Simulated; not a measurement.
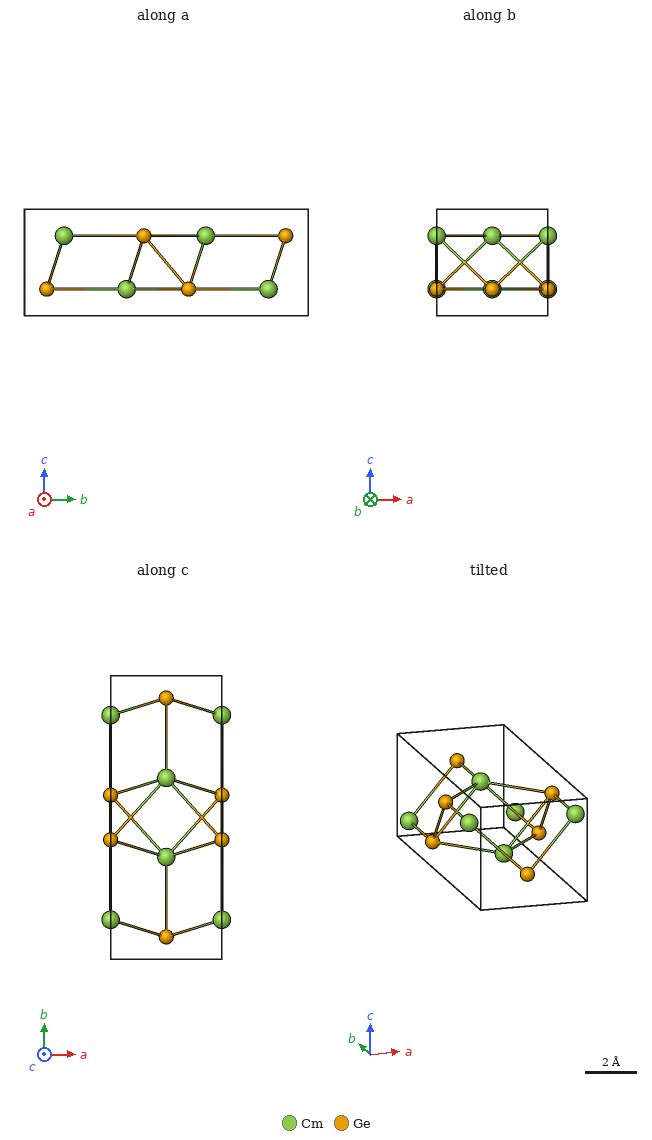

This ball-and-stick model is shown along the a axis, along the b axis, along the c axis and slightly off an axis. Atoms at the boundary of the conventional unit cell (the box) are drawn once for each face, edge or corner they touch.

Lattice parameters: a = 4.3938 Å, b = 11.2010 Å, c = 4.2136 Å, α = 90.000°, β = 90.000°, γ = 90.000°.

Q: Put the structure into a CIF with its space group and independent sites, with free fractional coordinates to two decimals.

A:
```cif
data_structure
_symmetry_space_group_name_H-M 'C m c m'
_symmetry_Int_Tables_number 63
_cell_length_a 4.3938
_cell_length_b 11.2010
_cell_length_c 4.2136
_cell_angle_alpha 90.000
_cell_angle_beta 90.000
_cell_angle_gamma 90.000
_cell_volume 207.37
loop_
_atom_site_label
_atom_site_type_symbol
_atom_site_symmetry_multiplicity
_atom_site_Wyckoff_symbol
_atom_site_fract_x
_atom_site_fract_y
_atom_site_fract_z
_atom_site_occupancy
Cm1 Cm 4 c 0.00 0.14 0.75 1
Ge1 Ge 4 c 0.00 0.42 0.75 1
```

The structure was taken from a structure type filled with these elements by a generator (whether the compound takes this form wasn't checked). It was relaxed with the program, DFT PBE+U, scalar-relativistic, plane waves, PAW under a constraint or pressure on the cell, so some stress remains.

The PBE+U fixed-volume relaxation behind this (4 atoms in its input) needed 2 min on 2 threads (processor not recorded). The program was a development build.
